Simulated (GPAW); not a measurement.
# propane-1,3-dithiol between two Ag chains: converging a transmission, part 3 of 4

How do the numerical settings move the conductance of propane-1,3-dithiol between two Ag chains?

GPAW 26.7.0; GPAW LCAO, PAW setups; Landauer transmission from Green's functions with principal layers (ASE), zero bias.

So far, conductance (G₀): step 2 (the reference run) 0.171; step 6 (width of the vacuum box) 0.188; step 7 (width of the vacuum box, box 8.7 × 8.9 Å) 0.176; step 8 (width of the vacuum box, box 10.2 × 10.4 Å) 0.174; step 9 (varying the width of the vacuum box, box 13.7 × 13.9 Å) 0.175.

### Step 10. Varying the width of the vacuum box, box 15.7 × 15.9 Å

The cell differs from the one that the last finished run ended in (a 13.685 → 15.685 Å, b 13.880 → 15.880 Å).

Input file run.py:

```python
import json
import numpy as np
from ase import Atoms
from ase.transport.calculators import TransportCalculator
from gpaw import GPAW, FermiDirac
from gpaw.lcao.tools import get_lcao_hamiltonian
from scipy.linalg import eigh

# The junction with lead layers at both ends, along the third cell vector
device = Atoms(
    ['Ag', 'Ag', 'Ag', 'Ag', 'Ag', 'Ag', 'S', 'H', 'H', 'C', 'H', 'C', 'H', 'C', 'H', 'H', 'S', 'Ag', 'Ag', 'Ag', 'Ag', 'Ag', 'Ag'],
    positions=[
        [7.84232, 7.93998, 1.33000],
        [7.84232, 7.93998, 3.99000],
        [7.84232, 7.93998, 6.65000],
        [7.84232, 7.93998, 9.31000],
        [7.84232, 7.93998, 11.97000],
        [7.84232, 7.93998, 14.63000],
        [8.76662, 6.13230, 15.98334],
        [10.43464, 7.02166, 17.45868],
        [10.43248, 5.25000, 17.46245],
        [9.79071, 6.13665, 17.48264],
        [8.27249, 7.02671, 18.73570],
        [8.91837, 6.13900, 18.73570],
        [8.26804, 5.25450, 18.73571],
        [9.79071, 6.13667, 19.98876],
        [10.43250, 5.25003, 20.00895],
        [10.43463, 7.02170, 20.01271],
        [8.76663, 6.13230, 21.48806],
        [7.84232, 7.93998, 22.84141],
        [7.84232, 7.93998, 25.50141],
        [7.84232, 7.93998, 28.16141],
        [7.84232, 7.93998, 30.82141],
        [7.84232, 7.93998, 33.48141],
        [7.84232, 7.93998, 36.14141]],
    cell=[[15.68464, 0.0, 0.0], [0.0, 15.87997, 0.0], [0.0, 0.0, 37.47141]],
    pbc=True)

# One principal layer of the lead: the first 4 atoms of the device
lead = Atoms(
    ['Ag', 'Ag', 'Ag', 'Ag'],
    positions=[
        [7.84232, 7.93998, 1.33000],
        [7.84232, 7.93998, 3.99000],
        [7.84232, 7.93998, 6.65000],
        [7.84232, 7.93998, 9.31000]],
    cell=[[15.68464, 0.0, 0.0], [0.0, 15.87997, 0.0], [0.0, 0.0, 10.64]],
    pbc=True)

settings = dict(mode='lcao', basis='dzp', xc='PBE', h=0.2,
                occupations=FermiDirac(0.1), maxiter=250,
                mixer=dict(beta=0.1, nmaxold=8, weight=100.0),
                convergence=dict(density=0.0001))
energies = np.arange(-3, 3 + 1e-9, 0.075)
eta = 0.0001
n1, n2 = 1, 1
# k and -k transmit alike, so half of the mesh across the current serves
mesh = [(i, j) for i in range(n1) for j in range(n2) if (i, j) <= (-i % n1, -j % n2)]
weights = np.array([1 if (i, j) == (-i % n1, -j % n2) else 2 for i, j in mesh]) / (n1 * n2)

# [... helper functions left out ...]
fermi_lead = ground_state(lead, (1, 1, 11), 'lead.txt')
fermi_device = ground_state(device, (1, 1, 2), 'device.txt')
# [... loop over the mesh left out, but for ...]
        # Shift the lead onto the potential of the device's first layer
        shift = ((H[:, 0, 0] - H0[:, 0, 0]) / S0[0, 0]).real.mean()
# [...]
kT = 8.617333e-5 * 300
bias = [0.1, 0.2, 0.5, 1.0, 1.5, 2.0]
# [... integrals and printing left out ...]
```

The run is started by

```sh
$ OMP_NUM_THREADS=1 OPENBLAS_NUM_THREADS=2 python run.py
```

The log of the run:

```text
basis functions: device 419, principal layer 108
Fermi level: lead -4.4382 eV, device -4.4276 eV; lead shifted by 0.0032 eV
largest coupling past the next layer 3.56e-05 eV, largest misfit of the first layer 0.058 eV
  E-E_F (eV)   T (one spin)  [channel counts left out]
    -3.000    4.3980e-02
    -2.925    1.3080e-03
    -2.850    1.1725e-04
[...]
2.925    2.8510e-03
     3.000    1.3224e-02
conductance at 300 K: 0.17507 G0 a cell; thermopower 80.76 uV/K
current from the zero-bias T(E) at 0.1 V: 1.4384 uA
current from the zero-bias T(E) at 0.2 V: 3.3305 uA
current from the zero-bias T(E) at 0.5 V: 8.9182 uA
current from the zero-bias T(E) at 1.0 V: 10.025 uA
current from the zero-bias T(E) at 1.5 V: 13.072 uA
current from the zero-bias T(E) at 2.0 V: 21.732 uA
```

Wall time 1.8 min (2 threads of Arm Neoverse V2, shared host); peak memory 3.2 GiB.

One spin. Transmission, zone mean against energy, zero at the Fermi level:

```tsv
energy (eV)	transmission, zone mean
-3.0000	0.0440
-2.7750	0.0794
-2.5500	0.923
-2.4750	0.520
-2.2500	0.157
-2.0250	0.0455
-1.7250	9.9e-4
-1.5000	1.7e-11
-1.2750	1.7e-11
-0.9750	0.790
-0.7500	0.167
-0.6000	0.268
-0.5250	0.0617
-0.2250	0.164
-0.1500	0.982
0.0000	0.143
0.2250	0.0345
0.5250	0.0122
0.7500	0.00720
0.9750	0.00470
1.2750	0.00281
1.5000	0.00195
1.7250	0.00139
2.0250	9.5e-4
2.2500	7.9e-4
2.4750	7.8e-4
2.7750	0.00134
3.0000	0.0132
```

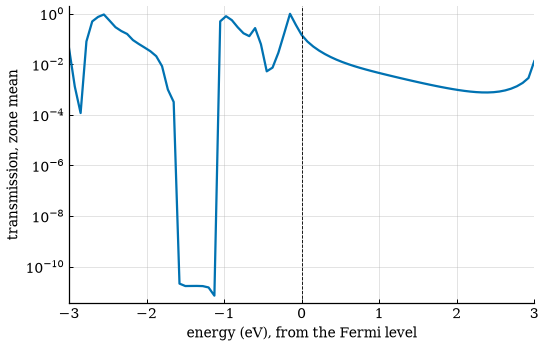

Transmission, zone mean against energy.

The conductance, 0.175 G₀, lies 2.5 % above that of the base run. One computed point stands apart from its neighbours (T = 0.982 at -0.15 eV, between 0.164 and 0.360), which enters the thermal average.

### Step 11. Convergence in the width of the vacuum box

The runs and the base run on one axis.

This step: convergence of the conductance (GPAW 26.7.0).

The conductance by width of the vacuum box:

```tsv
width of the vacuum box (Å)	conductance (G₀)
7.70	0.188
8.70	0.176
10.20	0.174
11.70	0.171
13.70	0.175
15.70	0.175
```

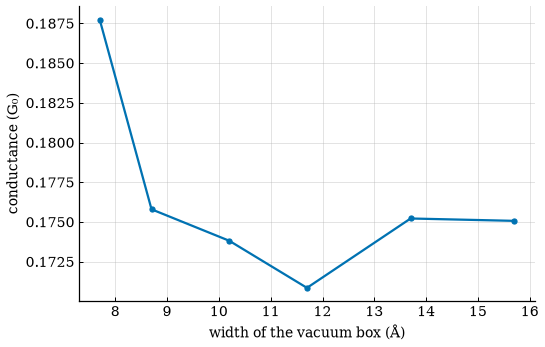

Conductance, plotted against width of the vacuum box.

### Step 12. Varying the energy step: de = 0.2

The thermal integrals interpolate T(E), so the step must resolve what lies within a few kT of the Fermi level.

This step: GPAW LCAO, PAW setups; Landauer transmission from Green's functions with principal layers (ASE), zero bias (GPAW 26.7.0).

Input file run.py:

```python
import json
import numpy as np
from ase import Atoms
from ase.transport.calculators import TransportCalculator
from gpaw import GPAW, FermiDirac
from gpaw.lcao.tools import get_lcao_hamiltonian
from scipy.linalg import eigh

# The junction with lead layers at both ends, along the third cell vector
device = Atoms(
    ['Ag', 'Ag', 'Ag', 'Ag', 'Ag', 'Ag', 'S', 'H', 'H', 'C', 'H', 'C', 'H', 'C', 'H', 'H', 'S', 'Ag', 'Ag', 'Ag', 'Ag', 'Ag', 'Ag'],
    positions=[
        [5.84232, 5.93998, 1.33000],
        [5.84232, 5.93998, 3.99000],
        [5.84232, 5.93998, 6.65000],
        [5.84232, 5.93998, 9.31000],
        [5.84232, 5.93998, 11.97000],
        [5.84232, 5.93998, 14.63000],
        [6.76662, 4.13230, 15.98334],
        [8.43464, 5.02166, 17.45868],
        [8.43248, 3.25000, 17.46245],
        [7.79071, 4.13665, 17.48264],
        [6.27249, 5.02671, 18.73570],
        [6.91837, 4.13900, 18.73570],
        [6.26804, 3.25450, 18.73571],
        [7.79071, 4.13667, 19.98876],
        [8.43250, 3.25003, 20.00895],
        [8.43463, 5.02170, 20.01271],
        [6.76663, 4.13230, 21.48806],
        [5.84232, 5.93998, 22.84141],
        [5.84232, 5.93998, 25.50141],
        [5.84232, 5.93998, 28.16141],
        [5.84232, 5.93998, 30.82141],
        [5.84232, 5.93998, 33.48141],
        [5.84232, 5.93998, 36.14141]],
    cell=[[11.68464, 0.0, 0.0], [0.0, 11.87997, 0.0], [0.0, 0.0, 37.47141]],
    pbc=True)

# One principal layer of the lead: the first 4 atoms of the device
lead = Atoms(
    ['Ag', 'Ag', 'Ag', 'Ag'],
    positions=[
        [5.84232, 5.93998, 1.33000],
        [5.84232, 5.93998, 3.99000],
        [5.84232, 5.93998, 6.65000],
        [5.84232, 5.93998, 9.31000]],
    cell=[[11.68464, 0.0, 0.0], [0.0, 11.87997, 0.0], [0.0, 0.0, 10.64]],
    pbc=True)

settings = dict(mode='lcao', basis='dzp', xc='PBE', h=0.2,
                occupations=FermiDirac(0.1), maxiter=250,
                mixer=dict(beta=0.1, nmaxold=8, weight=100.0),
                convergence=dict(density=0.0001))
energies = np.arange(-3, 3 + 1e-9, 0.2)
eta = 0.0001
n1, n2 = 1, 1
# k and -k transmit alike, so half of the mesh across the current serves
mesh = [(i, j) for i in range(n1) for j in range(n2) if (i, j) <= (-i % n1, -j % n2)]
weights = np.array([1 if (i, j) == (-i % n1, -j % n2) else 2 for i, j in mesh]) / (n1 * n2)

# [... helper functions left out ...]
fermi_lead = ground_state(lead, (1, 1, 11), 'lead.txt')
fermi_device = ground_state(device, (1, 1, 2), 'device.txt')
# [... loop over the mesh left out, but for ...]
        # Shift the lead onto the potential of the device's first layer
        shift = ((H[:, 0, 0] - H0[:, 0, 0]) / S0[0, 0]).real.mean()
# [...]
kT = 8.617333e-5 * 300
bias = [0.1, 0.2, 0.5, 1.0, 1.5, 2.0]
# [... integrals and printing left out ...]
```

The log of the run:

```text
basis functions: device 419, principal layer 108
Fermi level: lead -4.1818 eV, device -4.1476 eV; lead shifted by 0.0062 eV
largest coupling past the next layer 3.56e-05 eV, largest misfit of the first layer 0.063 eV
  E-E_F (eV)   T (one spin)  [channel counts left out]
    -3.000    4.2339e-02
    -2.800    7.4241e-03
    -2.600    9.1792e-01
    -2.400    2.8635e-01
    -2.200    1.0050e-01
    -2.000    4.0689e-02
    -1.800    8.2598e-03
    -1.600    2.4453e-05
    -1.400    1.7570e-11
    -1.200    1.5519e-11
    -1.000    7.7958e-01
    -0.800    2.3212e-01
    -0.600    2.8636e-01
    -0.400    5.4546e-03
    -0.200    3.5449e-01
     0.000    1.4007e-01
[...]
1.600    1.6838e-03
     1.800    1.2601e-03
     2.000    9.8028e-04
     2.200    8.1481e-04
     2.400    7.6214e-04
     2.600    8.7657e-04
     2.800    1.4334e-03
     3.000    1.2199e-02
conductance at 300 K: 0.14007 G0 a cell; thermopower 39 uV/K
current from the zero-bias T(E) at 0.1 V: 1.0909 uA
current from the zero-bias T(E) at 0.2 V: 2.2222 uA
current from the zero-bias T(E) at 0.5 V: 5.574 uA
current from the zero-bias T(E) at 1.0 V: 6.8373 uA
current from the zero-bias T(E) at 1.5 V: 10.985 uA
current from the zero-bias T(E) at 2.0 V: 18.327 uA
```

Wall time 84 s (2 threads); peak memory 2.1 GiB.

Numbers from this step:

* conductance: 0.1401 G₀
* largest misfit of the first principal layer: 0.06300 eV
* shift that aligns the lead: 0.006192 eV
* transmission at the Fermi level (one spin): 0.1401

One spin. The transmission, zone mean by energy, zero at the Fermi level:

```tsv
energy (eV)	transmission, zone mean
-3.00	0.0423
-2.60	0.918
-2.00	0.0407
-1.60	2.4e-5
-1.20	1.6e-11
-1.00	0.780
-0.60	0.286
-0.20	0.354
0.00	0.140
0.20	0.0385
0.60	0.0101
1.20	0.00320
1.60	0.00168
2.00	9.8e-4
2.60	8.8e-4
3.00	0.0122
```

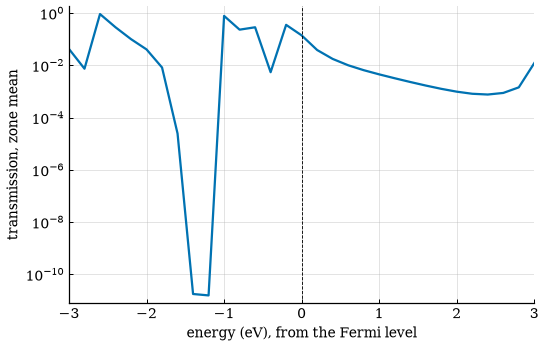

Transmission, zone mean, plotted against energy.

Not self-consistent under bias; the bias window is split evenly. Current through one cell, from the zero-bias transmission against bias:

```tsv
bias (V)	current through one cell, from the zero-bias transmission (μA)
0.100	1.09
0.200	2.22
0.500	5.57
1.000	6.84
1.500	11.0
2.000	18.3
```

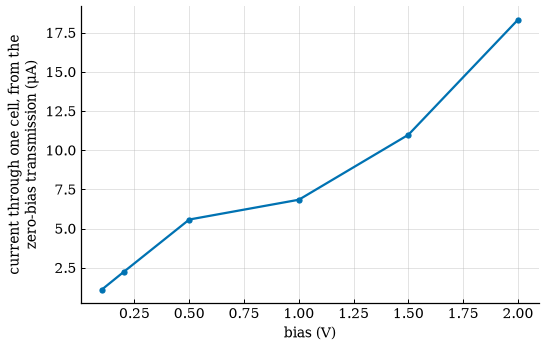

Current through one cell, from the zero-bias transmission against bias.

The conductance, 0.140 G₀, lies 18 % below that of the base run.

### Step 13. Varying the energy step: de = 0.1

run.py: that of step 12 with these lines changed.

```diff
@@ -53,3 +53,3 @@
                 convergence=dict(density=0.0001))
-energies = np.arange(-3, 3 + 1e-9, 0.2)
+energies = np.arange(-3, 3 + 1e-9, 0.1)
 eta = 0.0001
```

The log of the run:

```text
basis functions: device 419, principal layer 108
Fermi level: lead -4.1818 eV, device -4.1476 eV; lead shifted by 0.0062 eV
largest coupling past the next layer 3.56e-05 eV, largest misfit of the first layer 0.063 eV
  E-E_F (eV)   T (one spin)  [channel counts left out]
    -3.000    4.2339e-02
    -2.900    2.7246e-04
    -2.800    7.4241e-03
    -2.700    4.8510e-01
    -2.600    9.1792e-01
    -2.500    6.0909e-01
    -2.400    2.8635e-01
    -2.300    2.1764e-01
    -2.200    1.0050e-01
    -2.100    6.2411e-02
    -2.000    4.0689e-02
    -1.900    2.4247e-02
    -1.800    8.2598e-03
    -1.700    7.0696e-04
    -1.600    2.4453e-05
    -1.500    1.7418e-11
[...]
2.300    7.7297e-04
     2.400    7.6214e-04
     2.500    7.9072e-04
     2.600    8.7657e-04
     2.700    1.0588e-03
     2.800    1.4334e-03
     2.900    2.3129e-03
     3.000    1.2199e-02
conductance at 300 K: 0.17262 G0 a cell; thermopower 75.31 uV/K
current from the zero-bias T(E) at 0.1 V: 1.4065 uA
current from the zero-bias T(E) at 0.2 V: 3.1111 uA
current from the zero-bias T(E) at 0.5 V: 7.4706 uA
current from the zero-bias T(E) at 1.0 V: 8.5623 uA
current from the zero-bias T(E) at 1.5 V: 11.635 uA
current from the zero-bias T(E) at 2.0 V: 19.569 uA
```

Elapsed: 88 s, on 2 threads; peak memory 2.1 GiB.

This step gave:

| Quantity | Value |
| --- | --- |
| conductance | 0.1726 G₀ |

One spin. Transmission, zone mean against energy, zero at the Fermi level:

```tsv
energy (eV)	transmission, zone mean
-3.0000	0.0423
-2.8000	0.00742
-2.6000	0.918
-2.5000	0.609
-2.3000	0.218
-2.0000	0.0407
-1.8000	0.00826
-1.5000	1.7e-11
-1.3000	1.8e-11
-1.0000	0.780
-0.8000	0.232
-0.6000	0.286
-0.5000	0.0159
-0.3000	0.0298
-0.1000	0.526
0.0000	0.140
0.2000	0.0385
0.5000	0.0130
0.7000	0.00801
1.0000	0.00451
1.2000	0.00320
1.5000	0.00196
1.7000	0.00145
2.0000	9.8e-4
2.2000	8.1e-4
2.5000	7.9e-4
2.7000	0.00106
3.0000	0.0122
```

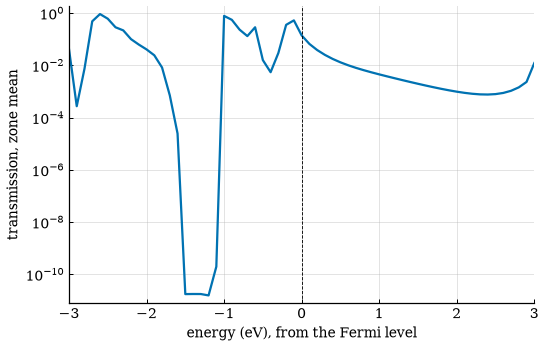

Transmission, zone mean, plotted against energy.

Not self-consistent under bias; the bias window is split evenly. Current through one cell, from the zero-bias transmission against bias:

```tsv
bias (V)	current through one cell, from the zero-bias transmission (μA)
0.100	1.41
0.200	3.11
0.500	7.47
1.000	8.56
1.500	11.6
2.000	19.6
```

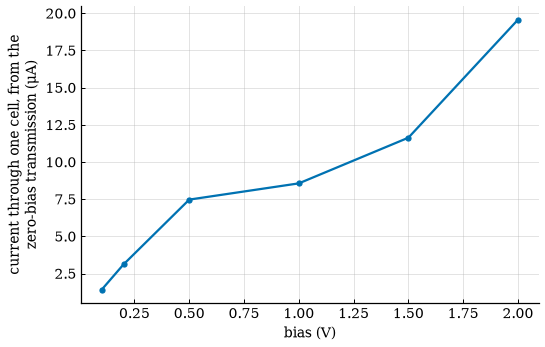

Current through one cell, from the zero-bias transmission against bias.

The conductance, 0.173 G₀, lies 1.0 % above that of the base run.

### Step 14. Energy step: de = 0.025

run.py: that of step 13 with these lines changed.

```diff
@@ -53,3 +53,3 @@
                 convergence=dict(density=0.0001))
-energies = np.arange(-3, 3 + 1e-9, 0.1)
+energies = np.arange(-3, 3 + 1e-9, 0.025)
 eta = 0.0001
```

The log of the run:

```text
basis functions: device 419, principal layer 108
Fermi level: lead -4.1818 eV, device -4.1476 eV; lead shifted by 0.0062 eV
largest coupling past the next layer 3.56e-05 eV, largest misfit of the first layer 0.063 eV
  E-E_F (eV)   T (one spin)  [channel counts left out]
    -3.000    4.2339e-02
    -2.975    1.4420e-02
    -2.950    4.3828e-03
[...]
2.975    4.5702e-03
     3.000    1.2199e-02
conductance at 300 K: 0.16877 G0 a cell; thermopower 83.88 uV/K
current from the zero-bias T(E) at 0.1 V: 1.3975 uA
current from the zero-bias T(E) at 0.2 V: 3.3247 uA
current from the zero-bias T(E) at 0.5 V: 9.4568 uA
current from the zero-bias T(E) at 1.0 V: 10.68 uA
current from the zero-bias T(E) at 1.5 V: 14.943 uA
current from the zero-bias T(E) at 2.0 V: 23.89 uA
```

Elapsed: 1.9 min, on 2 threads; peak memory 2.1 GiB.

The conductance, 0.169 G₀, lies 1.2 % below that of the base run.

### Step 15. Energy step: de = 0.0125

run.py: that of step 14 with these lines changed.

```diff
@@ -53,3 +53,3 @@
                 convergence=dict(density=0.0001))
-energies = np.arange(-3, 3 + 1e-9, 0.025)
+energies = np.arange(-3, 3 + 1e-9, 0.0125)
 eta = 0.0001
```

The log of the run:

```text
basis functions: device 419, principal layer 108
Fermi level: lead -4.1818 eV, device -4.1476 eV; lead shifted by 0.0062 eV
largest coupling past the next layer 3.56e-05 eV, largest misfit of the first layer 0.063 eV
  E-E_F (eV)   T (one spin)  [channel counts left out]
    -3.000    4.2339e-02
    -2.987    2.5823e-02
    -2.975    1.4420e-02
[...]
2.988    8.3443e-03
     3.000    1.2199e-02
conductance at 300 K: 0.16858 G0 a cell; thermopower 84.3 uV/K
current from the zero-bias T(E) at 0.1 V: 1.397 uA
current from the zero-bias T(E) at 0.2 V: 3.3342 uA
current from the zero-bias T(E) at 0.5 V: 9.5604 uA
current from the zero-bias T(E) at 1.0 V: 10.805 uA
current from the zero-bias T(E) at 1.5 V: 15.282 uA
current from the zero-bias T(E) at 2.0 V: 24.265 uA
```

Wall time 2.4 min (2 threads); peak memory 2.1 GiB.

One spin. Table of transmission, zone mean by energy, zero at the Fermi level:

```tsv
energy (eV)	transmission, zone mean
-3.0000	0.0423
-2.7500	0.895
-2.5750	0.995
-2.5000	0.609
-2.2500	0.231
-2.0000	0.0407
-1.7500	0.00133
-1.5000	1.7e-11
-1.2500	1.7e-11
-1.0000	0.780
-0.7500	0.164
-0.5625	0.843
-0.5000	0.0159
-0.2500	0.0922
-0.1500	0.991
0.0000	0.140
0.2500	0.0308
0.5000	0.0130
0.7500	0.00721
1.0000	0.00451
1.2500	0.00294
1.5000	0.00196
1.7500	0.00135
2.0000	9.8e-4
2.2500	7.9e-4
2.5000	7.9e-4
2.7500	0.00121
3.0000	0.0122
```

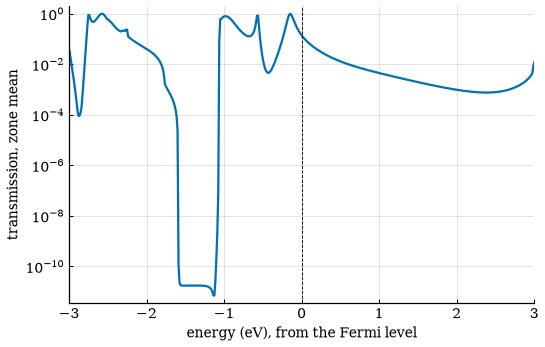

Transmission, zone mean, plotted against energy.

The conductance, 0.169 G₀, lies 1.3 % below that of the base run.

### Step 16. Convergence in the energy step

The runs and the base run on one axis.

This step: convergence of the conductance (GPAW 26.7.0).

Conductance against energy step:

```tsv
energy step (eV)	conductance (G₀)
0.0125	0.169
0.0250	0.169
0.0750	0.171
0.1000	0.173
0.2000	0.140
```

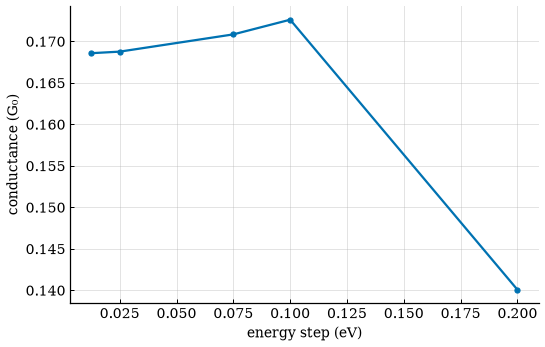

Conductance, plotted against energy step.

[end of part 3 of 4]

[Logs are printed without paths, hosts, clocks, repeated set-up lines and the standing remarks that a program may print on its own settings, such as how far it seeks lower states.]

[Hosts, paths, dates, database ids (printed as entryN), source tags and the programs' standing remarks are cut or masked in the printed files.]
